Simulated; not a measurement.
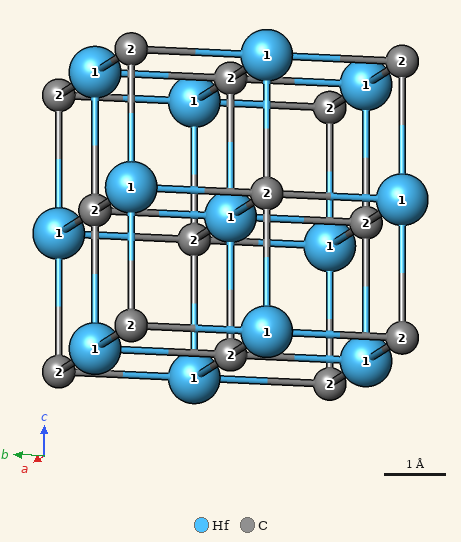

**Figure 1.** The structure as given in the input (ball-and-stick view of the cell 4 times as large as that of the calculation, set on its symmetry axes, seen at an oblique angle; atoms are numbered from 1 in the order of the input).

## Single-point calculation of HfC

System: HfC (Fm-3m, 2 atoms in the cell).
Method: DFT PBEsol, scalar-relativistic, plane waves, PAW, no spin polarisation.

It belongs to a series of runs on one base structure; here: bands on a fine mesh, Fermi surface. Figures and captions count atoms from 1; the log counts them from 0 in places.

**Input**
```yaml
crystal:
  lattice:
    - [0.0, 2.3250013489, 2.3250013489]
    - [2.3250013489, 0.0, 2.3250013489]
    - [2.3250013489, 2.3250013489, 0.0]
  atoms:
    - { symbol: Hf, position: [0.5, 0.5, 0.5] }
    - { symbol: C, position: [0.0, 0.0, 0.0] }
basis:
  ecutwfc: 420
  ecutrho_ratio: 4
kpoints:
  mp_grid: { grid: [12, 12, 12] }
hamiltonian:
  xc: pbesol
scf:
  occupations: { method: gaussian, width: 0.05 }
output:
  forces: true
  stress: true
  eigenvalues: true
  eigenstates:
    nscf_kmesh: { grid: [22, 22, 22] }
    de_dk: true
    e_range: [-2.5, 2.5]
  write_density: true
  write_potential: true
  elf: true
  volumetric_format: npy
```

Command:
```bash
dft run input.yaml --threads 4 --pin off --max-ram 9216MiB --backend cpu --events-out ev --progress --plain --runs-dir out
```

**Output**
```
Engine: dft, x86_64-unknown-linux-gnu
Pseudopotentials: kind: paw
Pseudopotential: Hf, paw, valence charge 26, recommended cutoff 420 eV (normal), Hf.paw
Pseudopotential: C, paw, valence charge 4, recommended cutoff 420 eV (normal), C.paw
Functional definition: PBEsol
  exchange = pbesol_x
  correlation = pbesol_c
Crystal: 2 atoms, lattice volume = 25.136 Å³
Basis set: ecut = 420 eV, 531 PW (Γ), exchange–correlation on 48×48×48 points (8 copies of the dense FFT grid, shifted against one another)
Bands: 19, of which v1, the nominal top of the filled ones, is band 15 counted from 1 (14 counted from 0)
Symmetry: 48 space group operations
Space group: Fm-3m (ITA 225), of the structure as read, at distance tolerance 2.9e-5 Å
k-points: 72 of 1728
Non-local potential: Hf, projectors of the file, l = 0: 3, l = 1: 2, l = 2: 2, l = 3: 3
Non-local potential: C, projectors of the file, l = 0: 2, l = 1: 2, l = 2: 1
PAW form: soft (Blöchl's): semilocal exchange-correlation on the pseudo side does not see the compensation charge
PAW frozen core: Hf, regenerated for the run's functional, and the local potential with it (the file was generated under x = pbe(κ = 0.804, μ = 0.2195149727645171), c = pbe(β = 0.06672455060314922))
PAW frozen core: C, regenerated for the run's functional, and the local potential with it (the file was generated under x = pbe(κ = 0.804, μ = 0.2195149727645171), c = pbe(β = 0.06672455060314922))
PAW one-centre angular grid: Hf, 590 points (default); XC on 64 Gauss nodes
PAW one-centre angular grid: C, 110 points (default); XC on 64 Gauss nodes
Initial density: superposition of atomic densities (neutral atoms: chi_scale 0, normalization atom), corrected by the library's trained network
Initial wavefunctions: pseudopotential atomic-orbital guess
Functional: x = pbesol(κ = 0.804, μ = 0.12345679012345678), c = pbesol(β = 0.046)
SCF iter   1: F=—  HF=-15846.698425 eV  |F-HF|=—  |Δ(HF+E_count)|=         —  Δρ=9.06e-3  dr2=2.58e-2  ethr=1.77e-3  ⟨swp⟩=5.0  Hψ=5683  notcnv=0
preconditioner: auto → none  [insulator: Δε(μ)=0.100 eV  Ē_g=18.091 eV  σ=0.050 eV  W_gap=0.67  n_scr=14 (ndim 8)  ℏωp=39.2 eV  f_vac=0.000  D(μ)=0.43/eV (n_scr^D=0)  ε∞_Penn≈5.7]
SCF iter   2: F=—  HF=-15846.692294 eV  |F-HF|=—  |Δ(HF+E_count)|=   6.13e-3  Δρ=2.61e-3  dr2=2.17e-3  ethr=8.62e-5  ⟨swp⟩=2.0  Hψ=2199  notcnv=0
SCF iter   3: F=—  HF=-15846.691826 eV  |F-HF|=—  |Δ(HF+E_count)|=   4.67e-4  Δρ=5.05e-4  dr2=3.19e-5  ethr=7.23e-6  ⟨swp⟩=2.0  Hψ=1739  notcnv=0
SCF iter   4: F=—  HF=-15846.691816 eV  |F-HF|=—  |Δ(HF+E_count)|=   1.07e-5  Δρ=2.08e-4  dr2=8.85e-6  ethr=1.06e-7  ⟨swp⟩=2.5  Hψ=2540  notcnv=0
SCF iter   5: F=—  HF=-15846.691814 eV  |F-HF|=—  |Δ(HF+E_count)|=   1.57e-6  Δρ=5.27e-5  dr2=4.49e-7  ethr=2.95e-8  ⟨swp⟩=2.0  Hψ=2420  notcnv=0
SCF iter   6: F=—  HF=-15846.691817 eV  |F-HF|=—  |Δ(HF+E_count)|=   3.14e-6  Δρ=4.46e-6  dr2=2.22e-9  ethr=1.50e-9  ⟨swp⟩=2.3  Hψ=2527  notcnv=0
SCF iter   7: F=—  HF=-15846.691817 eV  |F-HF|=—  |Δ(HF+E_count)|=   3.80e-9  Δρ=7.17e-7  dr2=3.53e-11  ethr=7.40e-12  ⟨swp⟩=2.6  Hψ=2550  notcnv=0
SCF iter   8: F=-15846.691817 eV  HF=-15846.691817 eV  |F-HF|=3.64e-12  |Δ(HF+E_count)|=  1.46e-11  Δρ=4.59e-8  dr2=3.61e-13  ethr=1.00e-12  ⟨swp⟩=7.0  Hψ=7335  notcnv=0
SCF 1 converged in 8 iterations: F = -15846.691817 eV  dr2 = 3.61e-13
  greatest PAW one-centre occupation: 0.998 electrons in one spin orbital (limit 2), on the Hf atom at site 0 (counted from 0), in its partial waves of l = 0
```

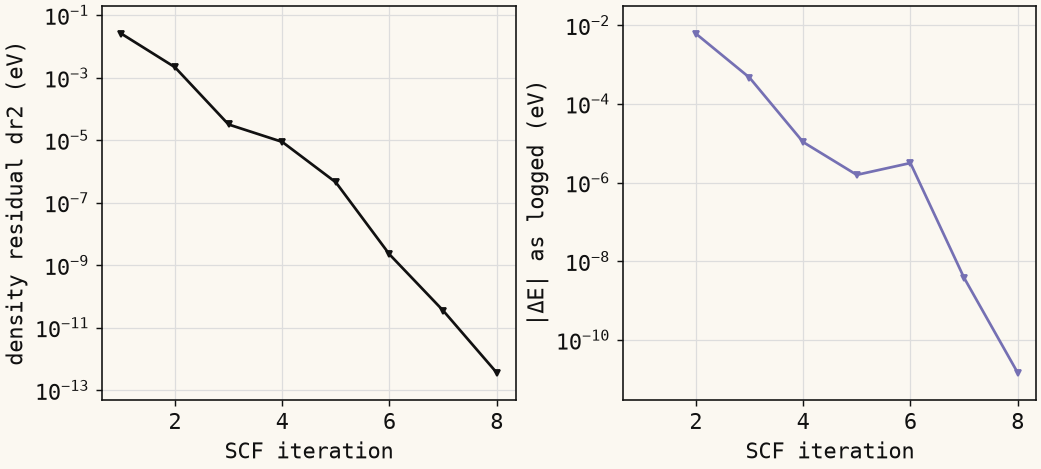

**Figure 2.** Convergence of the self-consistent field: density residual dr2 and size of the energy change against the SCF iteration. The residual falls at every step.

```
NSCF: frozen V_eff on 328 k-points
SCF converged after 8 iterations
Free energy (F): -15846.691817 eV
Harris-Foulkes:  -15846.691817 eV  (|F-HF|=3.64e-12)
Internal energy: -15846.691273 eV  (E = F + TS)
E sigma→0 (E₀):  -15846.691545 eV
Entropy (-TS):   -0.000544 eV (-0.272 meV/atom)
Fermi energy:    20.032080 eV
--- Per-component energies (eV) ---
  E_band       = 108.287950
  E_kinetic    = 510.890857
  E_local      = -4993.257459  (includes V_loc(G=0)·N_el)
  E_nonlocal   = -1211.365093
  E_hartree    = 2357.538673
  E_xc         = -346.054843
  E_vxc        = -326.243474  (∫ρ·V_xc dr)
  E_paw        = -6902.278189  (= ΣΔE_a)
  E_vpaw       = 1413.185730  (= ΣTr[D̂ρ^β])
  E_aug_tail   = 0.000006  (compensation charges beyond the density's cutoff)
  E_ewald      = -5263.437417
  E_core_change = 1.272192  (= ΣΔE_core)
  E_smearing   = -0.000544  (= −TS)
  E_closure    = 0.000000  (closes the sum)
  Σ components = -15846.691817   (vs F -15846.691817, Δ=0.00e0)
--- Forces (eV/Å), atoms counted from 1 ---
  atom   1  Hf     0.00000000    -0.00000000     0.00000000
  atom   2  C     -0.00000000    -0.00000000     0.00000000
  max |Σ_I F_I| component: 8.15e-29 eV/Å
--- Stress (GPa, compression-positive) ---
       -6.505889       0.000000       0.000000
        0.000000      -6.505889      -0.000000
        0.000000       0.000000      -6.505889
  P = ⅓ Tr σ = -6.5059 GPa (-65.059 kbar)
--- Band table (eV; the first three rows and the last of 72) ---
  k-point 0: bands = ["-41.0952", "-9.5538", "-9.5538", "-9.5538", "7.6700", "8.9311", "8.9401", "8.9401", "8.9401", "9.0217", "9.0217", "9.0217", "21.0476", "21.0476", "21.0476", "21.2898", "21.2898", "21.2898", "23.3071"]
  k-point 1: bands = ["-41.0925", "-9.6027", "-9.5585", "-9.5585", "7.8402", "8.9337", "8.9442", "8.9442", "8.9442", "9.0178", "9.0178", "9.0219", "19.9071", "20.2346", "20.2346", "21.6257", "21.6257", "22.0031", "24.1427"]
  k-point 2: bands = ["-41.0850", "-9.7338", "-9.5713", "-9.5713", "8.3079", "8.9409", "8.9554", "8.9554", "8.9755", "9.0077", "9.0077", "9.0223", "18.4408", "19.1530", "19.1530", "22.1643", "22.1643", "22.4856", "25.7282"]
  k-point 71: bands = ["-41.0409", "-9.9740", "-9.9740", "-9.8013", "8.9229", "8.9638", "8.9693", "8.9693", "8.9902", "8.9964", "8.9964", "10.4251", "16.9818", "17.2342", "17.2342", "23.6192", "23.6192", "26.6744", "26.9779"]
--- Fermi surface from the table of eigenstates, both spin states counted (twice the sheets' area in a run without spin) ---
  How far the three rows differ hints at the mesh's error and does not bound it.
  reading                E - E_F (eV)   area (Å⁻²)  resistivity times mean free path along x, y, z (Ω·m²), under one mean free path over the surface
  by tetrahedra               -0.0366       10.916  2.8005e-15  2.8005e-15  2.8005e-15
  by the states' slopes  not read: the table lacks a row of a band that the level cuts (widen output.eigenstates.e_range, raise output.eigenstates.top_band)
  on every second point        0.0117        8.434  3.6249e-15  3.6249e-15  3.6249e-15
```

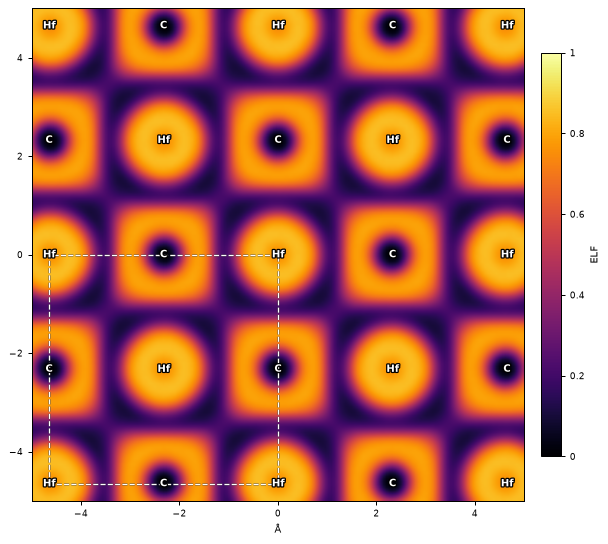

**Figure 3.** ELF on the (100) plane of the conventional cell. The section cuts through Hf and C sites. Hf–C (2.33 Å): the ELF is about 0.25 at the midpoint; no shared pair; the contact is polar. The strong features right at Hf lie inside the PAW spheres (semicore, d or f shells) and say nothing about bonding. Core electrons are frozen (PAW), so the fields are smoothed inside the atomic spheres.

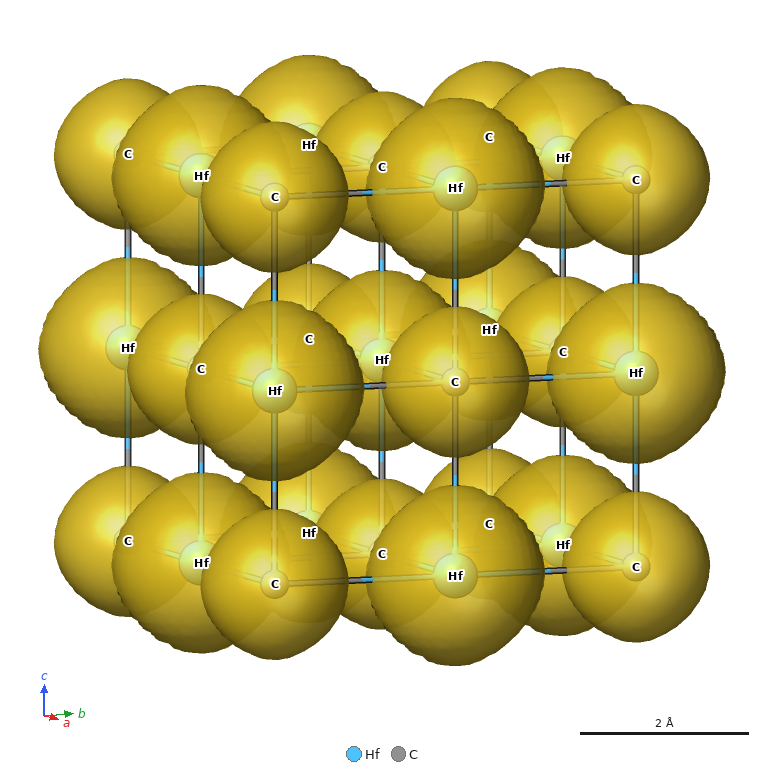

**Figure 4.** Isosurface of the valence electron density at 0.6 e/Å³ (yellow), seen slightly off an axis. Sticks mark near contacts. The outline is the cell set on symmetry axes. At this value the density breaks into separate islands; it holds about 85 % of the electrons treated as valence (semicore included). It is pinched off along the Hf–C (2.33 Å) contacts. On the grid the lowest density along these lines, outside the cores, is 0.48 e/Å³ (Hf–C, 2.33 Å).

**Summary**

```tsv
quantity	value
outcome	converged
space group (tolerance 0.01 Å)	Fm-3m (225)
electrons treated	30
free energy	−15846.6918 eV
Fermi energy	20.032 eV
gap on the k-point mesh	none (metallic)
pressure	−6.51 GPa
largest force (length of the vector)	under 0.001 eV/Å
hardware	4 threads of Intel Xeon (Sapphire Rapids), 32 GiB of memory available, shared host
wall time	1.8 s (CPU time 5.7 s)
peak memory	0.46 GiB
```

**Remarks**

Spin–orbit coupling is left out, which matters for Hf. The cell is under a tension of 6.5 GPa at this level, so it is not at its equilibrium volume.
